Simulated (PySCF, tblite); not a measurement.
# C12H10: changes of charge, part 2 of 3

tblite 0.8.0 and PySCF 2.14.0. Atoms count from 0. The steps go on from the part before.

## (8) Vibrational analysis with GFN2-xTB

The job: settings as JSON, then the geometry in Å.

```
{"job": {"kind": "ir", "xc": "GFN2-xTB", "basis": "xTB"}, "charge": 1, "multiplicity": 2}
C     -3.509032    -0.329459     0.368670
C     -2.259130    -0.724570     0.067689
C     -1.130607     0.152866    -0.101681
C     -1.339916     1.498909    -0.464511
C     -0.287952     2.353062    -0.726311
C      1.021992     1.902444    -0.612080
C      1.293957     0.577166    -0.230075
C      2.626047     0.130906    -0.086673
C      2.902032    -1.159385     0.325250
C      1.855340    -2.029951     0.604862
C      0.536030    -1.618723     0.465839
C      0.217119    -0.320440     0.036516
H     -4.302436    -1.050321     0.472475
H     -3.773170     0.696807     0.563241
H     -2.075663    -1.783628    -0.048243
H     -2.350563     1.856480    -0.583937
H     -0.482671     3.371283    -1.026248
H      1.844904     2.574232    -0.807704
H      3.431313     0.817572    -0.302495
H      3.923656    -1.488968     0.431990
H      2.064989    -3.036755     0.932564
H     -0.246704    -2.319072     0.710339
```

Standard output:

```text
mode    cm-1     km/mol
  1      63.7      0.40
  2      96.1      0.99
  3     154.0      0.93
  4     188.2      2.62
  5     225.0      0.65
  6     333.8      1.97
  7     349.3      1.42
  8     403.9      3.84
  9     406.7      0.43
 10     423.4      2.64
 11     450.6      0.22
 12     473.9      0.16
 13     506.0      0.25
 14     574.6      2.07
 15     628.6      0.99
 16     705.3      2.90
 17     717.8      1.34
 18     742.2     32.62
 19     766.9     20.44
 20     774.0      5.41
 21     838.3      2.99
 22     850.8      1.24
 23     892.7      0.72
 24     904.2      3.27
 25     915.9      0.13
 26     924.8      0.19
 27     929.0      0.15
 28     952.0     37.55
 29     994.6      1.98
 30    1027.0     11.91
 31    1086.6      4.99
 32    1117.6      1.87
 33    1141.6      3.94
 34    1174.4      0.38
 35    1182.8     13.78
 36    1206.0     36.90
 37    1232.6      8.97
 38    1254.0     50.88
 39    1285.7     33.95
 40    1333.5      1.70
 41    1360.0     11.31
 42    1374.7     16.71
 43    1389.1     37.94
 44    1390.8     34.56
 45    1412.9     20.31
 46    1455.5      4.06
 47    1509.3     20.79
 48    1517.6     74.46
 49    1544.7     36.08
 50    1582.4    160.27
 51    3077.5      3.05
 52    3089.6      0.28
 53    3092.1      0.60
 54    3100.0      0.04
 55    3102.8      0.34
 56    3108.4      9.30
 57    3110.1      3.36
 58    3112.4      1.61
 59    3114.0      1.64
 60    3140.5      2.77
ZPE 453.460  H(298)-E 482.278  G(298)-E 360.456 kJ/mol  S 408.59 J/(mol K)
```

Which atoms move in the most intense modes:

| cm⁻¹ | km/mol | atoms |
| --- | --- | --- |
| 952 | 37.5 | H13 41 %, H14 30 %, H12 11 %, C0 11 % |
| 1206 | 36.9 | H16 26 %, C6 22 %, H18 15 % |
| 1254 | 50.9 | C2 27 %, H14 10 % |
| 1389 | 37.9 | H12 20 %, H13 16 %, C6 15 % |
| 1391 | 34.6 | H12 13 %, C11 13 %, C6 13 % |
| 1518 | 74.5 | C10 18 %, C7 18 %, C8 17 %, C5 12 % |
| 1545 | 36.1 | C4 18 %, C3 17 %, C9 13 %, C6 13 % |
| 1582 | 160.3 | C1 47 %, C0 37 % |

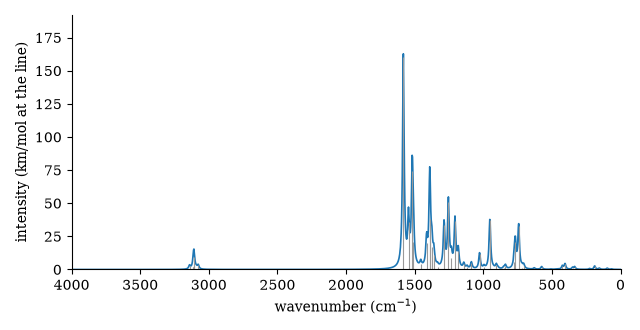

The infrared spectrum from these modes, unscaled. Lines are broadened to a width of 14 cm⁻¹ (Lorentzian).

## (9) Relaxing the molecule at PBE0-D3(BJ)/def2-SVP

This step treats C₁₂H₁₀+ (doublet), labelled `[CH2][CH+]c1cccc2ccccc12` (the label fixes atoms and charge, not where charge and spin sit).

Settings changed since step 8:

```diff
@@ -1,2 +1,2 @@
-{"job": {"kind": "ir", "xc": "GFN2-xTB", "basis": "xTB"}, "charge": 1, "multiplicity": 2}
+{"job": {"xc": "PBE0", "basis": "def2-SVP", "d3": "d3bj", "grid": 1, "kind": "geom"}, "charge": 1, "multiplicity": 2}
 C     -3.509032    -0.329459     0.368670
```

Standard output:

```text
step   0  E = -462.15119288  max force = 0.011546
step   1  E = -462.15334330  max force = 0.001967
step   2  E = -462.15352030  max force = 0.000597
step   3  E = -462.15372621  max force = 0.001438
step   4  E = -462.15376881  max force = 0.000573
step   5  E = -462.15377362  max force = 0.000176
optimisation converged
```

Run time: 4.8 min. Hardware: 1 thread of Arm Neoverse V1, shared host; peak memory 1.1 GiB.

Relaxation path:

| step | energy from step 0 (eV) | largest force component (eV/Å) |
| --- | --- | --- |
| 0 | 0.0000 | 0.5937 |
| 1 | -0.0585 | 0.1011 |
| 2 | -0.0633 | 0.0307 |
| 3 | -0.0689 | 0.0739 |
| 4 | -0.0701 | 0.0295 |
| 5 | -0.0702 | 0.0091 |

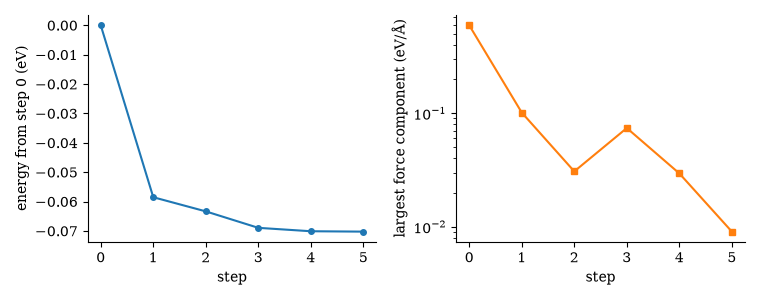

Energy and largest force along the relaxation.

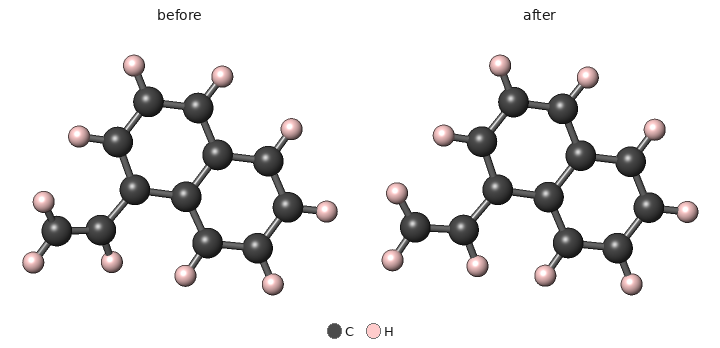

Before and after, at one scale.

Close pairs (by a distance rule), those that changed most:

| bond | before (Å) | after (Å) | change (Å) |
| --- | --- | --- | --- |
| C0–H12 | 1.077 | 1.092 | +0.015 |
| C0–H13 | 1.077 | 1.092 | +0.015 |
| C2–C3 | 1.410 | 1.423 | +0.013 |
| C5–H17 | 1.080 | 1.093 | +0.013 |
| C8–H19 | 1.079 | 1.092 | +0.013 |
| C0–C1 | 1.345 | 1.358 | +0.013 |
| C9–H20 | 1.079 | 1.092 | +0.013 |
| C7–H18 | 1.080 | 1.093 | +0.013 |

The end geometry stands in the next job.

| at the end point | value |
| --- | --- |
| point group (found at 0.08 Å tolerance) | Cs |
| rotational constants (GHz, main isotopes) | 1.665, 0.827, 0.552 |
| ⟨S²⟩ | 0.779 |

## (10) Single point (C12H10): wB97X-D3(BJ)/ma-def2-SVP

Geometry: PBE0-D3(BJ)/def2-SVP, that of another charge or spin state.

The job: settings as JSON, then the geometry in Å.

```
{"job": {"kind": "sp", "xc": "wB97X", "basis": "ma-def2-SVP", "d3": "d3bj", "grid": 2}, "charge": 0, "multiplicity": 1}
C     -3.569333    -0.269042     0.232227
C     -2.268136    -0.656784     0.245843
C     -1.129294     0.191360     0.014617
C     -1.310423     1.574202    -0.267555
C     -0.244428     2.420492    -0.497557
C      1.062840     1.920915    -0.457650
C      1.313151     0.559944    -0.182551
C      2.639452     0.074913    -0.146076
C      2.898885    -1.262851     0.124199
C      1.834850    -2.134604     0.363562
C      0.516646    -1.678145     0.331726
C      0.217274    -0.330747     0.060156
H     -4.358945    -1.000332     0.419902
H     -3.893567     0.756323     0.040786
H     -2.074855    -1.710808     0.450463
H     -2.320407     1.982913    -0.305657
H     -0.419699     3.476415    -0.711345
H      1.907771     2.589646    -0.641655
H      3.462372     0.768679    -0.333834
H      3.926996    -1.629110     0.149767
H      2.030406    -3.187253     0.578425
H     -0.278292    -2.398173     0.524470
```

Standard output:

```text
coarse grid: 19232 points
cycle   1  E = -463.0964471341  dE =  2.749e+00  |g| = 2.994e-01  |ddm| = 1.746e+01
cycle   2  E = -463.1309517112  dE = -3.450e-02  |g| = 1.092e-01  |ddm| = 4.257e+00
cycle   3  E = -463.1331558948  dE = -2.204e-03  |g| = 7.916e-02  |ddm| = 1.215e+00
cycle   4  E = -463.1347768370  dE = -1.621e-03  |g| = 1.858e-02  |ddm| = 7.017e-01
cycle   5  E = -463.1348820847  dE = -1.052e-04  |g| = 3.441e-03  |ddm| = 1.209e-01
cycle   6  E = -463.1348918719  dE = -9.787e-06  |g| = 1.740e-03  |ddm| = 4.361e-02
final grid: 188216 points
cycle   7  E = -463.1886027945  dE = -2.474e-05  |g| = 2.581e-03  |ddm| = 2.637e-01
cycle   8  E = -463.1886039787  dE = -1.184e-06  |g| = 2.014e-03  |ddm| = 3.985e-02
cycle   9  E = -463.1886050747  dE = -1.096e-06  |g| = 4.585e-04  |ddm| = 9.934e-03
cycle  10  E = -463.1886051636  dE = -8.892e-08  |g| = 2.056e-04  |ddm| = 3.411e-03
cycle  11  E = -463.1886051910  dE = -2.738e-08  |g| = 6.386e-05  |ddm| = 1.639e-03
cycle  12  E = -463.1886051955  dE = -4.492e-09  |g| = 3.996e-05  |ddm| = 3.918e-04
converged SCF energy = -463.1886051955
```

It took 31 s on 1 thread of Arm Neoverse V1, shared host; peak memory 1.4 GiB.

## (11) Single point (C₁₂H₁₀+ (doublet), [CH2][CH+]c1cccc2ccccc12): wB97X-D3(BJ)/ma-def2-SVP

Geometry: PBE0-D3(BJ)/def2-SVP.

Settings changed since step 10:

```diff
@@ -1,2 +1,2 @@
-{"job": {"kind": "sp", "xc": "wB97X", "basis": "ma-def2-SVP", "d3": "d3bj", "grid": 2}, "charge": 0, "multiplicity": 1}
+{"job": {"kind": "sp", "xc": "wB97X", "basis": "ma-def2-SVP", "d3": "d3bj", "grid": 2}, "charge": 1, "multiplicity": 2}
 C     -3.569333    -0.269042     0.232227
```

Standard output:

```text
final grid: 188216 points
cycle   1  E = -462.8993447402  dE = -1.624e-02  |g| = 1.183e-01  |ddm| = 1.194e+00
cycle   2  E = -462.9024375706  dE = -3.093e-03  |g| = 1.033e-01  |ddm| = 1.045e+00
cycle   3  E = -462.9083476521  dE = -5.910e-03  |g| = 1.973e-02  |ddm| = 4.015e-01
cycle   4  E = -462.9087465820  dE = -3.989e-04  |g| = 8.687e-03  |ddm| = 1.019e-01
cycle   5  E = -462.9091061321  dE = -3.596e-04  |g| = 4.278e-03  |ddm| = 7.063e-02
cycle   6  E = -462.9091726568  dE = -6.652e-05  |g| = 2.934e-03  |ddm| = 2.750e-02
cycle   7  E = -462.9092109196  dE = -3.826e-05  |g| = 1.674e-03  |ddm| = 2.910e-02
cycle   8  E = -462.9092281729  dE = -1.725e-05  |g| = 1.019e-03  |ddm| = 1.670e-02
cycle   9  E = -462.9092360187  dE = -7.846e-06  |g| = 5.781e-04  |ddm| = 1.230e-02
cycle  10  E = -462.9092386889  dE = -2.670e-06  |g| = 3.130e-04  |ddm| = 9.447e-03
cycle  11  E = -462.9092393873  dE = -6.984e-07  |g| = 1.569e-04  |ddm| = 5.131e-03
cycle  12  E = -462.9092395761  dE = -1.889e-07  |g| = 1.019e-04  |ddm| = 2.739e-03
cycle  13  E = -462.9092396328  dE = -5.671e-08  |g| = 4.524e-05  |ddm| = 1.537e-03
cycle  14  E = -462.9092396449  dE = -1.206e-08  |g| = 2.915e-05  |ddm| = 5.048e-04
cycle  15  E = -462.9092396483  dE = -3.411e-09  |g| = 1.814e-05  |ddm| = 2.419e-04
converged SCF energy = -462.9092396483
```

Wall time 72 s (1 thread of Arm Neoverse V1, shared host); peak memory 1.6 GiB.

## (12) Single point (C12H10): wB97X-D3(BJ)/ma-def2-SVP in dichloromethane

Geometry: PBE0-D3(BJ)/def2-SVP.

The job: settings as JSON, then the geometry in Å.

```
{"job": {"kind": "sp", "xc": "wB97X", "basis": "ma-def2-SVP", "d3": "d3bj", "grid": 2, "solvent": "dichloromethane"}, "charge": 0, "multiplicity": 1}
C     -3.468053    -0.377268     0.514755
C     -2.275800    -0.735730     0.024020
C     -1.131780     0.167172    -0.175925
C     -1.336731     1.480367    -0.566645
C     -0.261263     2.366196    -0.778694
C      1.033355     1.935212    -0.614159
C      1.301569     0.599910    -0.219658
C      2.631637     0.139211    -0.038695
C      2.886932    -1.150884     0.361061
C      1.814079    -2.036717     0.604828
C      0.513282    -1.619880     0.437038
C      0.212310    -0.299593     0.010338
H     -4.282323    -1.100431     0.602178
H     -3.666684     0.642157     0.858239
H     -2.128525    -1.781932    -0.264685
H     -2.357716     1.825382    -0.743558
H     -0.464183     3.392999    -1.091266
H      1.873485     2.612062    -0.788223
H      3.453905     0.835924    -0.220967
H      3.915839    -1.491395     0.497431
H      2.018670    -3.057939     0.934441
H     -0.301650    -2.313138     0.649317
```

Standard output:

```text
final grid: 188216 points
cycle   1  E = -463.2013637343  dE = -5.358e-04  |g| = 1.591e-02  |ddm| = 1.224e+00
cycle   2  E = -463.2014202488  dE = -5.651e-05  |g| = 1.079e-02  |ddm| = 3.807e-01
cycle   3  E = -463.2014520063  dE = -3.176e-05  |g| = 2.423e-03  |ddm| = 6.023e-02
cycle   4  E = -463.2014541856  dE = -2.179e-06  |g| = 1.048e-03  |ddm| = 3.852e-02
cycle   5  E = -463.2014546471  dE = -4.615e-07  |g| = 1.959e-04  |ddm| = 2.296e-02
cycle   6  E = -463.2014546585  dE = -1.140e-08  |g| = 5.368e-05  |ddm| = 1.277e-03
cycle   7  E = -463.2014546599  dE = -1.386e-09  |g| = 1.423e-05  |ddm| = 1.167e-03
converged SCF energy = -463.2014546599
```

Wall time 28 s (1 thread of Arm Neoverse V1, shared host); peak memory 1.6 GiB.

## (13) Single point (C₁₂H₁₀+ (doublet), [CH2][CH+]c1cccc2ccccc12): wB97X-D3(BJ)/ma-def2-SVP in dichloromethane

Geometry: PBE0-D3(BJ)/def2-SVP.

The job: settings as JSON, then the geometry in Å.

```
{"job": {"kind": "sp", "xc": "wB97X", "basis": "ma-def2-SVP", "d3": "d3bj", "grid": 2, "solvent": "dichloromethane"}, "charge": 1, "multiplicity": 2}
C     -3.569333    -0.269042     0.232227
C     -2.268136    -0.656784     0.245843
C     -1.129294     0.191360     0.014617
C     -1.310423     1.574202    -0.267555
C     -0.244428     2.420492    -0.497557
C      1.062840     1.920915    -0.457650
C      1.313151     0.559944    -0.182551
C      2.639452     0.074913    -0.146076
C      2.898885    -1.262851     0.124199
C      1.834850    -2.134604     0.363562
C      0.516646    -1.678145     0.331726
C      0.217274    -0.330747     0.060156
H     -4.358945    -1.000332     0.419902
H     -3.893567     0.756323     0.040786
H     -2.074855    -1.710808     0.450463
H     -2.320407     1.982913    -0.305657
H     -0.419699     3.476415    -0.711345
H      1.907771     2.589646    -0.641655
H      3.462372     0.768679    -0.333834
H      3.926996    -1.629110     0.149767
H      2.030406    -3.187253     0.578425
H     -0.278292    -2.398173     0.524470
```

Standard output:

```text
final grid: 188216 points
cycle   1  E = -462.9761330761  dE = -3.965e-04  |g| = 8.052e-03  |ddm| = 1.326e+00
cycle   2  E = -462.9761744973  dE = -4.142e-05  |g| = 5.402e-03  |ddm| = 3.034e-01
cycle   3  E = -462.9761943868  dE = -1.989e-05  |g| = 1.720e-03  |ddm| = 3.598e-02
cycle   4  E = -462.9761997157  dE = -5.329e-06  |g| = 7.681e-04  |ddm| = 3.744e-02
cycle   5  E = -462.9762013759  dE = -1.660e-06  |g| = 5.007e-04  |ddm| = 6.766e-03
cycle   6  E = -462.9762029116  dE = -1.536e-06  |g| = 3.438e-04  |ddm| = 5.627e-03
cycle   7  E = -462.9762040349  dE = -1.123e-06  |g| = 1.911e-04  |ddm| = 5.850e-03
cycle   8  E = -462.9762044507  dE = -4.159e-07  |g| = 1.083e-04  |ddm| = 3.291e-03
cycle   9  E = -462.9762045724  dE = -1.217e-07  |g| = 7.179e-05  |ddm| = 1.905e-03
cycle  10  E = -462.9762046009  dE = -2.855e-08  |g| = 3.468e-05  |ddm| = 9.014e-04
cycle  11  E = -462.9762046104  dE = -9.490e-09  |g| = 1.834e-05  |ddm| = 6.913e-04
converged SCF energy = -462.9762046104
```

It took 58 s on 1 thread of Arm Neoverse V1, shared host; peak memory 1.6 GiB.

## (14) Changes of charge: wB97X-D3(BJ)/ma-def2-SVP

This step combines the energies above: geometries from PBE0-D3(BJ)/def2-SVP, zero-point and thermal terms from GFN2-xTB.

The job: settings as JSON, then the geometry in Å.

```
{"job": {"kind": "rx", "dirs": [1], "geom": {"xc": "PBE0", "basis": "def2-SVP", "d3": "d3bj", "grid": 1}, "level": {"xc": "wB97X", "basis": "ma-def2-SVP", "d3": "d3bj", "solvents": ["dichloromethane"]}}, "charge": 0, "multiplicity": 1}
C     -3.468053    -0.377268     0.514755
C     -2.275800    -0.735730     0.024020
C     -1.131780     0.167172    -0.175925
C     -1.336731     1.480367    -0.566645
C     -0.261263     2.366196    -0.778694
C      1.033355     1.935212    -0.614159
C      1.301569     0.599910    -0.219658
C      2.631637     0.139211    -0.038695
C      2.886932    -1.150884     0.361061
C      1.814079    -2.036717     0.604828
C      0.513282    -1.619880     0.437038
C      0.212310    -0.299593     0.010338
H     -4.282323    -1.100431     0.602178
H     -3.666684     0.642157     0.858239
H     -2.128525    -1.781932    -0.264685
H     -2.357716     1.825382    -0.743558
H     -0.464183     3.392999    -1.091266
H      1.873485     2.612062    -0.788223
H      3.453905     0.835924    -0.220967
H      3.915839    -1.491395     0.497431
H      2.018670    -3.057939     0.934441
H     -0.301650    -2.313138     0.649317
```

Output (the driver's rows laid out field by field):

```text
ionisation and electron attachment, wB97X-D3(BJ)/ma-def2-SVP // PBE0-D3(BJ)/def2-SVP

row 1
  change                  oxidation
  charge                  1
  multiplicity            2
  vertical_ev             7.9448
  vertical_s2             0.789
  formula                 C12H10
  smiles                  [CH2][CH+]c1cccc2ccccc12
  kept                    yes
  pieces                  1
  point_group             Cs
  adiabatic_electronic_ev 7.7894
  adiabatic_ev            7.7312
  free_energy_ev          7.7049
  s2                      0.805
  bonds_moved             2 3 1.385 1.423; 1 2 1.471 1.439; 3 4 1.409 1.38; 4 5 1.374 1.4
  spin_on                 0 C 0.316; 5 C 0.296; 2 C 0.236; 7 C 0.16
  charge_moved            0 C 0.127; 5 C 0.127; 2 C 0.102
  vertical_back_ev        7.6019
  relaxation_parent_ev    0.1875
  relaxation_ion_ev       0.1554
  reorganisation_ev       0.3429
  solution                solvent dichloromethane, absolute_potential_v 6.0448, solvation_parent_kj -15.64, solvation_ion_kj -175.82
```

Run time: 12 min. Hardware: 1 thread of Arm Neoverse V1, shared host; peak memory 1.6 GiB.

Energy taken up on oxidation, or given off on reduction (eV; adiabatic with zero-point energy):

| change | product | vertical | adiabatic | free energy | reorganisation | ⟨S²⟩ |
| --- | --- | --- | --- | --- | --- | --- |
| oxidation (multiplicity 2) | [CH2][CH+]c1cccc2ccccc12 | 7.94 | 7.73 | 7.70 | 0.34 | 0.81 |

On oxidation to multiplicity 2 charge changes most on C0 (+0.13 e), C5 (+0.13 e), C2 (+0.10 e); the spin sits on C0 (0.32), C5 (0.30), C2 (0.24); the bond C2–C3 goes from 1.385 to 1.423 Å; the absolute potential is 6.04 V in dichloromethane.

## (15) Single point (C12H10): B97-2/def2-SVP

Geometry: PBE0-D3(BJ)/def2-SVP.

Settings changed since step 14:

```diff
@@ -1,2 +1,2 @@
-{"job": {"kind": "rx", "dirs": [1], "geom": {"xc": "PBE0", "basis": "def2-SVP", "d3": "d3bj", "grid": 1}, "level": {"xc": "wB97X", "basis": "ma-def2-SVP", "d3": "d3bj", "solvents": ["dichloromethane"]}}, "charge": 0, "multiplicity": 1}
+{"job": {"kind": "sp", "xc": "B97-2", "basis": "def2-SVP", "grid": 2}, "charge": 0, "multiplicity": 1}
 C     -3.468053    -0.377268     0.514755
```

Standard output:

```text
coarse grid: 19232 points
cycle   1  E = -462.7029338672  dE =  1.867e+00  |g| = 3.824e-01  |ddm| = 5.886e+00
cycle   2  E = -462.7122539998  dE = -9.320e-03  |g| = 3.581e-01  |ddm| = 1.118e+00
cycle   3  E = -462.7479088106  dE = -3.565e-02  |g| = 4.177e-02  |ddm| = 4.823e-01
cycle   4  E = -462.7477632565  dE =  1.456e-04  |g| = 4.651e-02  |ddm| = 1.020e-01
cycle   5  E = -462.7483624027  dE = -5.991e-04  |g| = 6.882e-03  |ddm| = 6.282e-02
cycle   6  E = -462.7483732927  dE = -1.089e-05  |g| = 2.801e-03  |ddm| = 1.224e-02
cycle   7  E = -462.7483753911  dE = -2.098e-06  |g| = 5.452e-04  |ddm| = 3.564e-03
final grid: 188216 points
cycle   8  E = -462.8008438831  dE = -4.545e-05  |g| = 1.471e-03  |ddm| = 7.825e-02
cycle   9  E = -462.8008432106  dE =  6.726e-07  |g| = 2.158e-03  |ddm| = 6.071e-03
cycle  10  E = -462.8008444776  dE = -1.267e-06  |g| = 5.154e-04  |ddm| = 3.175e-03
cycle  11  E = -462.8008445462  dE = -6.860e-08  |g| = 2.034e-04  |ddm| = 9.258e-04
cycle  12  E = -462.8008445571  dE = -1.093e-08  |g| = 6.624e-05  |ddm| = 3.243e-04
cycle  13  E = -462.8008445583  dE = -1.139e-09  |g| = 1.392e-05  |ddm| = 8.409e-05
converged SCF energy = -462.8008445583
```

It took 17 s on 1 thread of Arm Neoverse V1, shared host; peak memory 1 GiB.

## (16) Single point (C₁₂H₁₀+ (doublet)): B97-2/def2-SVP

Geometry: PBE0-D3(BJ)/def2-SVP, that of another charge or spin state.

Settings changed since step 15:

```diff
@@ -1,2 +1,2 @@
-{"job": {"kind": "sp", "xc": "B97-2", "basis": "def2-SVP", "grid": 2}, "charge": 0, "multiplicity": 1}
+{"job": {"kind": "sp", "xc": "B97-2", "basis": "def2-SVP", "grid": 2}, "charge": 1, "multiplicity": 2}
 C     -3.468053    -0.377268     0.514755
```

Standard output:

```text
final grid: 188216 points
cycle   1  E = -462.4982833653  dE =  3.238e-03  |g| = 1.963e-01  |ddm| = 5.953e-01
cycle   2  E = -462.4583187632  dE =  3.996e-02  |g| = 3.233e-01  |ddm| = 7.126e-01
cycle   3  E = -462.5191244230  dE = -6.081e-02  |g| = 6.832e-02  |ddm| = 4.708e-01
cycle   4  E = -462.5217959492  dE = -2.672e-03  |g| = 1.165e-02  |ddm| = 8.600e-02
cycle   5  E = -462.5218730894  dE = -7.714e-05  |g| = 6.412e-03  |ddm| = 2.284e-02
cycle   6  E = -462.5219097981  dE = -3.671e-05  |g| = 2.219e-03  |ddm| = 1.090e-02
cycle   7  E = -462.5219155353  dE = -5.737e-06  |g| = 1.184e-03  |ddm| = 4.227e-03
cycle   8  E = -462.5219183887  dE = -2.853e-06  |g| = 4.808e-04  |ddm| = 3.841e-03
cycle   9  E = -462.5219186795  dE = -2.909e-07  |g| = 3.636e-04  |ddm| = 1.262e-03
cycle  10  E = -462.5219188076  dE = -1.280e-07  |g| = 1.705e-04  |ddm| = 6.617e-04
cycle  11  E = -462.5219188558  dE = -4.827e-08  |g| = 1.107e-04  |ddm| = 5.485e-04
cycle  12  E = -462.5219188672  dE = -1.138e-08  |g| = 6.014e-05  |ddm| = 2.654e-04
cycle  13  E = -462.5219188683  dE = -1.119e-09  |g| = 5.353e-05  |ddm| = 1.202e-04
converged SCF energy = -462.5219188683
```

It took 37 s on 1 thread of Arm Neoverse V1, shared host; peak memory 1.2 GiB.

(Part 2 of 3 ends here.)
